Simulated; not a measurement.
## C₂H₆ClFSi: nudged elastic band (part 2 of 2)

The same run, continued: C₂H₆ClFSi; RKS r2SCANh-D4/6-31G. It belongs to a series of runs on one base structure; here: band between the two ends.

Geometry of the input (Å):
```
F  -0.1186  0.3113  1.9427
C  0.7403  -0.3723  1.0499
Cl 1.2875  -1.9476  1.9296
C  0.0211  -0.6777  -0.2238
Si -0.7249  0.9273  -1.0040
H  1.6519  0.2124  0.9439
H  0.7114  -1.1404  -0.9349
H  -0.7887  -1.3880  -0.0316
H  -1.9887  1.3200  -0.3098
H  0.2797  2.0360  -0.8885
H  -1.0055  0.6621  -2.4528
```

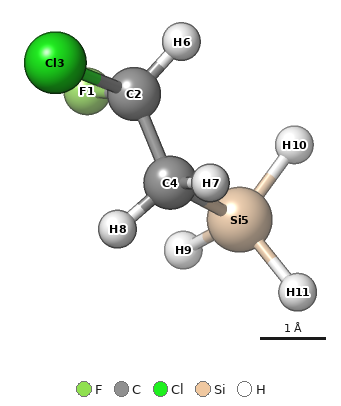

The structure as given in the input (ball-and-stick view, seen at a tilt; atoms are numbered from 1 in the order of the input).

```
Total energy: -25280.91642324 eV, -929.0565425333 hartree
Atom 0 at    -0.283354    -0.945838     2.223742 Å, force    -0.012466    -0.005501     0.013339 eV/Å
Atom 1 at     0.513424    -0.396509     1.199271 Å, force     0.028145     0.002487    -0.014475 eV/Å
Atom 2 at     2.219403    -1.196149     1.337515 Å, force    -0.008450     0.003184     0.001051 eV/Å
Atom 3 at    -0.113071    -0.661900    -0.153146 Å, force    -0.006841    -0.004150    -0.010475 eV/Å
Atom 4 at    -0.537815     0.941455    -1.134996 Å, force    -0.002659     0.000303     0.001764 eV/Å
Atom 5 at     0.702910     0.643131     1.461274 Å, force    -0.003515     0.000911     0.002761 eV/Å
Atom 6 at     0.535454    -1.288732    -0.769806 Å, force     0.001871     0.002342     0.001836 eV/Å
Atom 7 at    -1.033524    -1.229729     0.019714 Å, force     0.001490     0.002286     0.002206 eV/Å
Atom 8 at    -1.481496     1.788635    -0.334464 Å, force     0.000845     0.001381     0.002425 eV/Å
Atom 9 at     0.717699     1.721144    -1.390524 Å, force     0.000449    -0.001221    -0.000178 eV/Å
Atom 10 at    -1.174231     0.567591    -2.437880 Å, force     0.001132    -0.002023    -0.000252 eV/Å
Dipole moment:    -0.277666     0.283870    -0.435834 e Å
this run last wrote the band of iteration 9 to [file]
```

### The last band as extended XYZ (Å, eV, eV/Å)
```
11
Properties=species:S:1:pos:R:3:forces:R:3 image=0 energy=-25281.15431
F    -0.1186    0.3113    1.9427   -0.0012  -0.0030  -0.0007
C     0.7403   -0.3723    1.0499    0.0012   0.0076  -0.0055
Cl    1.2875   -1.9476    1.9296    0.0009  -0.0006   0.0002
C     0.0211   -0.6777   -0.2238    0.0003  -0.0053   0.0028
Si   -0.7249    0.9273   -1.0040   -0.0009   0.0008   0.0000
H     1.6519    0.2124    0.9439    0.0006  -0.0023   0.0027
H     0.7114   -1.1404   -0.9349    0.0004  -0.0008   0.0007
H    -0.7887   -1.3880   -0.0316   -0.0008   0.0019  -0.0002
H    -1.9887    1.3200   -0.3098   -0.0002   0.0015  -0.0002
H     0.2797    2.0360   -0.8885   -0.0004   0.0003   0.0004
H    -1.0055    0.6621   -2.4528    0.0000  -0.0002  -0.0001
11
Properties=species:S:1:pos:R:3:forces:R:3 image=1 energy=-25281.14133
F    -0.2770    0.1235    1.9998   -0.0007   0.0257   0.0045
C     0.6828   -0.3738    1.0919    0.0189  -0.0057  -0.0189
Cl    1.3984   -1.9419    1.8628   -0.0169  -0.0063   0.0077
C     0.0413   -0.6616   -0.2269   -0.0030   0.0000  -0.0014
Si   -0.7018    0.9338   -1.0268   -0.0035  -0.0046   0.0122
H     1.5206    0.3202    1.0685    0.0122  -0.0082  -0.0070
H     0.7814   -1.0822   -0.9138    0.0030  -0.0021  -0.0010
H    -0.7513   -1.4041   -0.0923    0.0035   0.0010  -0.0006
H    -1.8326    1.4770   -0.2151   -0.0129  -0.0100  -0.0052
H     0.3856    1.9649   -1.1236   -0.0104   0.0074   0.0113
H    -1.1819    0.5873   -2.4037    0.0098   0.0029  -0.0017
11
Properties=species:S:1:pos:R:3:forces:R:3 image=2 energy=-25281.10378
F    -0.4044   -0.1296    2.0590   -0.0254   0.0554   0.0076
C     0.6233   -0.3743    1.1271    0.0467  -0.0090  -0.0360
Cl    1.6060   -1.8571    1.7682   -0.0441  -0.0303   0.0229
C     0.0334   -0.6560   -0.2190   -0.0013   0.0003  -0.0080
Si   -0.6722    0.9383   -1.0535   -0.0035  -0.0109   0.0251
H     1.3327    0.4494    1.1781    0.0298  -0.0112  -0.0151
H     0.7963   -1.0691   -0.8846    0.0189   0.0077  -0.0023
H    -0.7556   -1.4062   -0.1089    0.0192  -0.0066  -0.0071
H    -1.6844    1.6138   -0.1847   -0.0178  -0.0128   0.0021
H     0.4781    1.8736   -1.2951   -0.0248   0.0179   0.0069
H    -1.2878    0.5602   -2.3660    0.0023  -0.0005   0.0038
11
Properties=species:S:1:pos:R:3:forces:R:3 image=3 energy=-25281.03138
F    -0.4341   -0.4117    2.1312   -0.0487   0.0718   0.0075
C     0.5782   -0.3773    1.1543    0.0565  -0.0025  -0.0412
Cl    1.8610   -1.6838    1.6347   -0.0600  -0.0537   0.0354
C    -0.0105   -0.6585   -0.1991    0.0052  -0.0053  -0.0102
Si   -0.6372    0.9412   -1.0812   -0.0074  -0.0089   0.0275
H     1.1202    0.5596    1.2669    0.0464  -0.0096  -0.0249
H     0.7341   -1.1171   -0.8544    0.0349   0.0223  -0.0067
H    -0.8263   -1.3773   -0.0742    0.0354  -0.0193  -0.0111
H    -1.5986    1.7021   -0.2229   -0.0202  -0.0129   0.0110
H     0.5633    1.8013   -1.3560   -0.0321   0.0206   0.0026
H    -1.2846    0.5647   -2.3784   -0.0100  -0.0023   0.0101
11
Properties=species:S:1:pos:R:3:forces:R:3 image=4 energy=-25280.95160
F    -0.3847   -0.6876    2.1920   -0.0426   0.0475   0.0100
C     0.5444   -0.3854    1.1783    0.0374   0.0073  -0.0294
Cl    2.0732   -1.4574    1.4864   -0.0388  -0.0466   0.0261
C    -0.0621   -0.6603   -0.1770    0.0056  -0.0092  -0.0077
Si   -0.5934    0.9431   -1.1090   -0.0075  -0.0024   0.0186
H     0.9098    0.6235    1.3606    0.0363  -0.0026  -0.0194
H     0.6415   -1.1958   -0.8185    0.0292   0.0212  -0.0077
H    -0.9255   -1.3166   -0.0280    0.0280  -0.0200  -0.0065
H    -1.5416    1.7534   -0.2791   -0.0151  -0.0068   0.0087
H     0.6394    1.7574   -1.3760   -0.0219   0.0126   0.0000
H    -1.2357    0.5688   -2.4090   -0.0105  -0.0009   0.0073
11
Properties=species:S:1:pos:R:3:forces:R:3 image=5 energy=-25280.91641
F    -0.2834   -0.9458    2.2237   -0.0125  -0.0055   0.0133
C     0.5134   -0.3965    1.1993    0.0281   0.0025  -0.0145
Cl    2.2194   -1.1961    1.3375   -0.0084   0.0032   0.0011
C    -0.1131   -0.6619   -0.1531   -0.0068  -0.0042  -0.0105
Si   -0.5378    0.9415   -1.1350   -0.0027   0.0003   0.0018
H     0.7029    0.6431    1.4613   -0.0035   0.0009   0.0028
H     0.5355   -1.2887   -0.7698    0.0019   0.0023   0.0018
H    -1.0335   -1.2297    0.0197    0.0015   0.0023   0.0022
H    -1.4815    1.7886   -0.3345    0.0008   0.0014   0.0024
H     0.7177    1.7211   -1.3905    0.0004  -0.0012  -0.0002
H    -1.1742    0.5676   -2.4379    0.0011  -0.0020  -0.0003
11
Properties=species:S:1:pos:R:3:forces:R:3 image=6 energy=-25280.94723
F    -0.1282   -1.2257    2.1897    0.0145  -0.0564   0.0187
C     0.4885   -0.4202    1.2098    0.0024   0.0136  -0.0259
Cl    2.3168   -0.8707    1.2035    0.0176   0.0562  -0.0260
C    -0.1372   -0.6647   -0.1447   -0.0117  -0.0046   0.0058
Si   -0.5025    0.9443   -1.1383    0.0109  -0.0019  -0.0052
H     0.4741    0.6044    1.5788   -0.0366  -0.0127   0.0248
H     0.4807   -1.3404   -0.7415   -0.0251  -0.0134   0.0113
H    -1.0922   -1.1736    0.0287   -0.0203   0.0207   0.0128
H    -1.4773    1.7759   -0.3561    0.0161   0.0084  -0.0075
H     0.7507    1.7370   -1.3514    0.0189  -0.0111  -0.0047
H    -1.1078    0.5768   -2.4578    0.0132   0.0013  -0.0041
11
Properties=species:S:1:pos:R:3:forces:R:3 image=7 energy=-25281.01746
F     0.0792   -1.4747    2.1062    0.0356  -0.0665   0.0084
C     0.4665   -0.4512    1.2150   -0.0288   0.0152  -0.0242
Cl    2.3407   -0.5103    1.1010    0.0155   0.0777  -0.0304
C    -0.1599   -0.6692   -0.1365   -0.0040  -0.0056   0.0073
Si   -0.4739    0.9492   -1.1313    0.0106   0.0003  -0.0060
H     0.2524    0.5009    1.6987   -0.0365  -0.0226   0.0328
H     0.4380   -1.3724   -0.7228   -0.0307  -0.0159   0.0131
H    -1.1369   -1.1376    0.0338   -0.0241   0.0222   0.0150
H    -1.4769    1.7697   -0.3719    0.0233   0.0155  -0.0082
H     0.7803    1.7476   -1.3025    0.0253  -0.0188  -0.0046
H    -1.0442    0.5911   -2.4689    0.0140  -0.0014  -0.0031
11
Properties=species:S:1:pos:R:3:forces:R:3 image=8 energy=-25281.07588
F     0.3116   -1.6751    1.9769    0.0258  -0.0219  -0.0100
C     0.4417   -0.4895    1.2202   -0.0144  -0.0045  -0.0013
Cl    2.2821   -0.1375    1.0787   -0.0056   0.0415  -0.0061
C    -0.1732   -0.6721   -0.1353   -0.0016   0.0018   0.0047
Si   -0.4545    0.9590   -1.1193    0.0066   0.0002  -0.0020
H     0.0456    0.3297    1.8183   -0.0196  -0.0160   0.0140
H     0.4296   -1.3717   -0.7219   -0.0106  -0.0062   0.0052
H    -1.1565   -1.1357    0.0163   -0.0099   0.0076   0.0040
H    -1.4358    1.8025   -0.3568    0.0173   0.0134  -0.0009
H     0.8161    1.7249   -1.3042    0.0134  -0.0139  -0.0096
H    -1.0413    0.6085   -2.4522   -0.0014  -0.0019   0.0021
11
Properties=species:S:1:pos:R:3:forces:R:3 image=9 energy=-25281.09928
F     0.4732   -1.7809    1.8647    0.0062  -0.0081  -0.0011
C     0.4053   -0.5238    1.2250   -0.0045   0.0046  -0.0018
Cl    2.1584    0.1573    1.1856   -0.0064   0.0114   0.0036
C    -0.1429   -0.6801   -0.1597    0.0014  -0.0001  -0.0007
Si   -0.4470    0.9692   -1.1061    0.0026  -0.0017  -0.0007
H    -0.1425    0.1544    1.8771   -0.0076  -0.0070   0.0027
H     0.5208   -1.3267   -0.7421    0.0009   0.0006   0.0010
H    -1.1072   -1.1972   -0.0701    0.0003  -0.0006  -0.0012
H    -1.3038    1.8607   -0.2537    0.0113   0.0061   0.0034
H     0.8340    1.6666   -1.4298    0.0036  -0.0061  -0.0095
H    -1.1830    0.6438   -2.3702   -0.0079   0.0010   0.0043
11
Properties=species:S:1:pos:R:3:forces:R:3 image=10 energy=-25281.10713
F     0.5744   -1.8197    1.8021    0.0008  -0.0009   0.0004
C     0.3648   -0.5494    1.2235    0.0025   0.0012  -0.0034
Cl    2.0086    0.3654    1.3124   -0.0006  -0.0007   0.0006
C    -0.0925   -0.6943   -0.1944    0.0001  -0.0002  -0.0002
Si   -0.4460    0.9740   -1.0921   -0.0014   0.0024  -0.0002
H    -0.2998    0.0128    1.8770   -0.0019   0.0001   0.0008
H     0.6519   -1.2659   -0.7577   -0.0008   0.0005   0.0016
H    -1.0178   -1.2841   -0.1812   -0.0001   0.0001  -0.0002
H    -1.1304    1.9049   -0.1331    0.0018  -0.0015  -0.0029
H     0.8151    1.6022   -1.5901   -0.0029  -0.0015   0.0007
H    -1.3629    0.6972   -2.2457    0.0025   0.0006   0.0028
```

### Summary

| quantity | value |
| --- | --- |
| outcome | converged |
| highest image above the start | 0.238 eV |
| highest image above the end | 0.191 eV |
| wall time | 3.2 min |
| peak memory | 0.2 GiB |

### Remarks

Whether the highest image is a saddle point, and of what order, was not checked.

Hardware: one thread of AMD EPYC 9B45 (Zen 5). The host was shared with other jobs. The program was a development build.
